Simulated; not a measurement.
# TiSi4Mo: one candidate of a structure search, part 2 of 2

Where does this trial cell of TiSi4Mo go when cell and atoms are let free?

DFT PBE, scalar-relativistic, plane waves, PAW. Earlier steps stand in the parts before.

**4. Spin check on a coarse mesh**

The input, input.yaml:

```yaml
crystal:
  lattice:
    - [3.2100035766, 0.0, 0.0]
    - [0.0, 3.2100035766, 0.0]
    - [0.0, 0.0, 8.0962456649]
  atoms:
    - { symbol: Ti, position: [0.5, 0.5, 0.5], spin: 1.0 }
    - { symbol: Si, position: [0.0, 0.0, 0.3282664083] }
    - { symbol: Si, position: [0.5, 0.5, 0.8363198344] }
    - { symbol: Si, position: [0.0, 0.0, 0.6717335917] }
    - { symbol: Si, position: [0.5, 0.5, 0.1636801656] }
    - { symbol: Mo, position: [0.0, 0.0, 0.0], spin: 1.0 }
basis:
  ecutwfc: 420
kpoints:
  mp_grid: { grid: [6, 6, 2] }
hamiltonian:
  xc: pbe
scf:
  occupations: { method: gaussian, width: 0.1 }
  lower_state_search: "off"
output:
  forces: true
  stress: true
  eigenvalues: true
  populations: true
magnetization:
  spin_polarized: true
```

The run is started by

```sh
dft run input.yaml --threads 1 --pin off --max-ram 2560MiB --backend cpu --events-out ev --progress --plain --runs-dir out
```

Log, cut to the lines that bear on the results:

```text
[...]
SCF converged after 16 iterations
Magnetization: -0.0000 μB (21.0000 up, 21.0000 down)
Absolute magnetization: 0.0000 μB (∫|ρ↑−ρ↓|, with the PAW one-centre terms)
Spin contamination: 0.0000 ħ² per cell (⟨S²⟩ above its minimum at these occupations)
Per-site moments (μB) at R_I (Å): [(7.698628690828692e-7, 1.0979992430729721), (-1.338061418870403e-7, 1.085721582738438), (1.3230087205171914e-7, 1.0841927348665024), (-1.3380614189227367e-7, 1.0857215827384383), (1.3230087208254633e-7, 1.0841927348665026), (-1.0674745683357306e-6, [...]
Free energy (F): -10001.620555 eV
[...]
E sigma→0 (E₀):  -10001.616007 eV
Entropy (-TS):   -0.009097 eV (-1.516 meV/atom)
Fermi energy:    13.696654 eV
[...]
--- Forces (eV/Å), atoms counted from 1 ---
  atom   1  Ti     0.00000000    -0.00000000     0.00000000
  atom   2  Si     0.00000000     0.00000000     0.03369770
  atom   3  Si     0.00000000     0.00000000    -0.02207819
  atom   4  Si    -0.00000000     0.00000000    -0.03369770
  atom   5  Si    -0.00000000     0.00000000     0.02207819
  atom   6  Mo    -0.00000000     0.00000000     0.00000000
[...]
--- Stress (GPa, compression-positive) ---
       -0.184828       0.000000      -0.000000
        0.000000      -0.184828       0.000000
       -0.000000       0.000000       0.088433
  P = ⅓ Tr σ = -0.0937 GPa (-0.937 kbar)
--- Band table (eV; the first three rows and the last of 40) ---
[...]
--- Löwdin populations: 6 sites ---
  site symbol       q [e]    m [muB]
     0     Ti     11.5876     0.0000
     1     Si      4.0696    -0.0000
     2     Si      3.9121     0.0000
     3     Si      4.0696    -0.0000
     4     Si      3.9121     0.0000
     5     Mo     14.0039    -0.0000
  spilling = 0.010599 (of n_electrons = 42.000000)
```

Run time: 12 s. Hardware: 1 thread of Intel Xeon Platinum 8375C at 2.90GHz (Ice Lake), shared host; peak memory 0.49 GiB.

By site:

```csv
atom,Löwdin electrons
Ti1,11.59
Si2,4.07
Si3,3.91
Si4,4.07
Si5,3.91
Mo6,14.00
```

The Löwdin counts miss 0.45 of the 42 electrons, which the atomic orbitals do not span, so they are no charges.

The same cell is solved with trial moments on Mo and Ti. The largest site moment that stays is 0.00 μB and the cell's total 0.00 μB. The workflow keeps spin only above 0.25 μB on a site, so the next run goes without spin.

**5. Full relaxation**

The end of the coarse run is made exact in the group found at a tolerance of 0.06 Å and reduced to its primitive cell.

The input, input.yaml:

```yaml
crystal:
  lattice:
    - [3.2100035766, 0.0, 0.0]
    - [0.0, 3.2100035766, 0.0]
    - [0.0, 0.0, 8.0962456649]
  atoms:
    - { symbol: Ti, position: [0.5, 0.5, 0.5] }
    - { symbol: Si, position: [0.0, 0.0, 0.3282664083] }
    - { symbol: Si, position: [0.5, 0.5, 0.8363198344] }
    - { symbol: Si, position: [0.0, 0.0, 0.6717335917] }
    - { symbol: Si, position: [0.5, 0.5, 0.1636801656] }
    - { symbol: Mo, position: [0.0, 0.0, 0.0] }
basis:
  ecutwfc: 420
kpoints:
  mp_grid: { grid: [12, 12, 6] }
hamiltonian:
  xc: pbe
scf:
  occupations: { method: gaussian, width: 0.1 }
output:
  forces: true
  stress: true
  eigenvalues: true
  write_density: true
  write_potential: true
  elf: true
  volumetric_format: npy
relax:
  adjacent_minimum: "off"
  f_tol: 0.01
  max_steps: 80
  cell: { stress_tol: 0.05 }
```

The run is started by

```sh
dft run input.yaml --threads 1 --pin off --max-ram 2560MiB --backend cpu --events-out ev --progress --plain --runs-dir out
```

Log, cut to the lines that bear on the results:

```text
Warning: RAYON_NUM_THREADS=1 ignored (pool sized by the plan → 1); use --threads N
[...]
[... 5 set-up lines as earlier in the session ...]
[...]
Crystal: 6 atoms, lattice volume = 83.425 Å³
Basis set: ecut = 420 eV, 1643 PW (Γ), exchange–correlation on 48×48×120 points (8 copies of the dense FFT grid, shifted against one another)
Bands: 27, of which v1, the nominal top of the filled ones, is band 21 counted from 1 (20 counted from 0)
[... 1 set-up line as earlier in the session ...]
Space group: P4/mmm (ITA 123), of the structure as read, at distance tolerance 4.4e-5 Å
k-points: 112 of 864
[...]
  P = ⅓ Tr σ = -0.0109 GPa (-0.109 kbar)
--- Band table (eV; the first three rows and the last of 112) ---
[... band rows left out ...]
[...]
--- Relaxed structure (3 steps of the walk, 3 accepted, 1 SCFs on fresh bases) ---
  F+E_penalty+E_count = -10001.60519116 eV   max|allowed force component| = 8.080e-3 eV/Å   (the final SCF, on the basis selected at the relaxed cell)
  cell:  # Å, volume = 83.3868 Å³
    - [3.2043810330515425, -1.4148631380288024e-34, 4.952020983100808e-34]
    - [-1.4148631380288024e-34, 3.2043810330515425, 4.4214473063400075e-35]
    - [1.1597809049618936e-33, 1.1151739470787438e-34, 8.120986006295336]
  atoms:
    - { symbol: Ti, position: [0.5, 0.5, 0.5] }
    - { symbol: Si, position: [1.1992268162380998e-34, 5.0535214850226267e-36, 0.32668813045017825] }
    - { symbol: Si, position: [0.5, 0.5, 0.8363212840923214] }
    - { symbol: Si, position: [9.742352509918748e-35, 5.0535214850226267e-36, 0.6733118695498216] }
    - { symbol: Si, position: [0.5, 0.5, 0.16367871590767846] }
    - { symbol: Mo, position: [-1.741801385219567e-34, -2.5238311648388355e-35, 3.626842619839373e-20] }
```

Wall time 78 s (1 thread of Intel Xeon Platinum 8375C at 2.90GHz (Ice Lake), shared host); peak memory 0.56 GiB.

The steps of the relaxation:

| step | E - E(step 1) (eV/cell) | largest force component (eV/Å) | pressure (GPa) | volume (Å³) |
| --- | --- | --- | --- | --- |
| 1 | 0.0000 | 0.0908 | -0.08 | 83.42 |
| 2 | -0.0016 | 0.0508 | 0.02 | 83.36 |
| 3 | -0.0019 | 0.0081 | -0.01 | 83.39 |
| 4 | -0.0019 | 0.0081 | -0.01 | 83.39 |

Step 1 is the start. Step 4 repeats the geometry before it on a plane-wave basis chosen anew for that cell, so its energy need not be comparable with the rows above.

|  | before | after | change |
| --- | --- | --- | --- |
| a (Å) | 3.210 | 3.204 | -0.2 % |
| b (Å) | 3.210 | 3.204 | -0.2 % |
| c (Å) | 8.096 | 8.121 | +0.3 % |
| volume (Å³/atom) | 13.90 | 13.90 | 0.0 % |
| shortest distance (Å) | 2.628 | 2.624 | -0.2 % |
| space group (0.01 Å) | P4/mmm | P4/mmm | same |

The run keeps the 16 symmetry operations of the start, so it could not have lowered the symmetry.

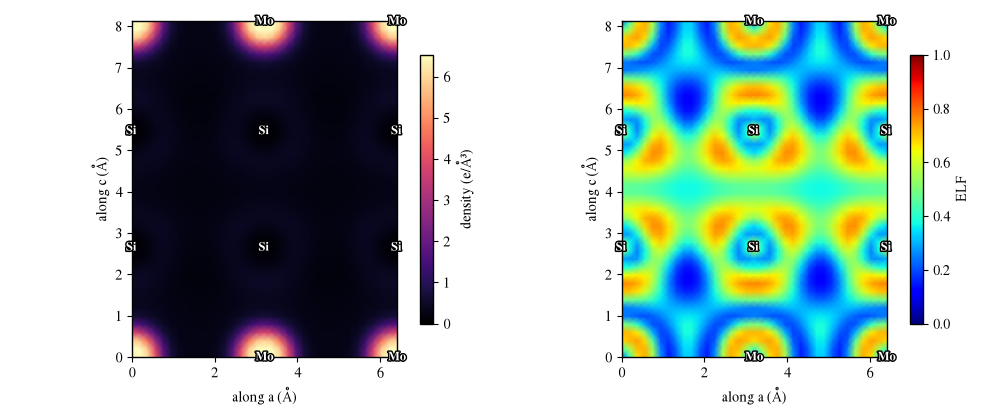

Density (left) and ELF (right) in a lattice plane of the grid's cell (edges 3.20 and 8.12 Å, at 0.000 of the third edge), which holds Si and Mo. Only atoms in the plane are labelled. Both are smooth fields of the valence electrons: close to the nuclei they are not physical.

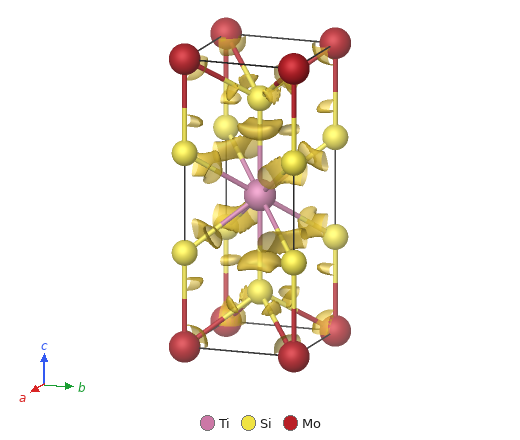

Surface of ELF = 0.71, drawn in one cell.

Outside the cores ELF peaks at 0.79 in the shell around Si, 0.9 Å from Si; 0.77 on the Si–Mo line, 0.9 Å from Si; 0.76 beside Si, off the lines to its neighbours, 0.9 Å from Si.

**6. Summary of results**

This closing draws on all 2 parts. Changes of volume or cell count from the first structure of part 1.

```
                              quantity                                                                      value
symmetry at the end (tolerance 0.05 Å)                                               space group P4/mmm (No. 123)
                     conventional cell  a = 3.204 Å, b = 3.204 Å, c = 8.121 Å, α = 90.00°, β = 90.00°, γ = 90.00°
                                volume                                                              13.90 Å³/atom
              energy over the elements                                                              -0.45 eV/atom
                       gap on the mesh                                                               none (metal)
```

The space group P4/mmm (No. 123) is kept, and the volume per atom shrinks by 10.4 % from the first guess. A negative formation energy is needed for stability but isn't enough; other structures and compounds were not set against it here. No finished test with a distortion of lower symmetry is shown, so the end may be a saddle point. Other magnetic orders were not searched.
